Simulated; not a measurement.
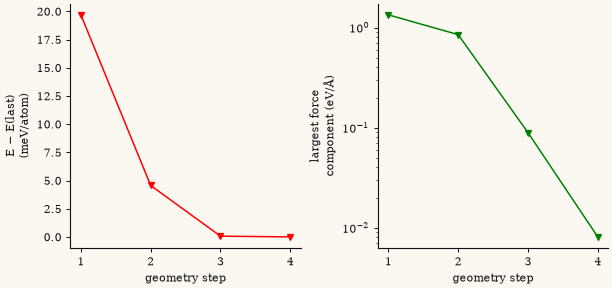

History of a geometry optimisation. BCl$_{2}$ (3 atoms in the cell); DFT PBEsol, scalar-relativistic, plane waves, PAW; cutoff 420 eV, 1×1×1 k-mesh, Gaussian smearing of 0.005 eV, collinear spins. Only the atoms move.

The optimisation met its thresholds at geometry 4, counting the start as the first. The energy fell by about 20 meV/atom from the first step to the last. The largest force component goes from about 1.3 eV/Å at the start to 8 × 10⁻³ eV/Å at the end.

Timing: the PBEsol relaxation behind this (3 atoms in its input) needed 38 s of wall time on 4 threads (processor not recorded). The program was a development build.
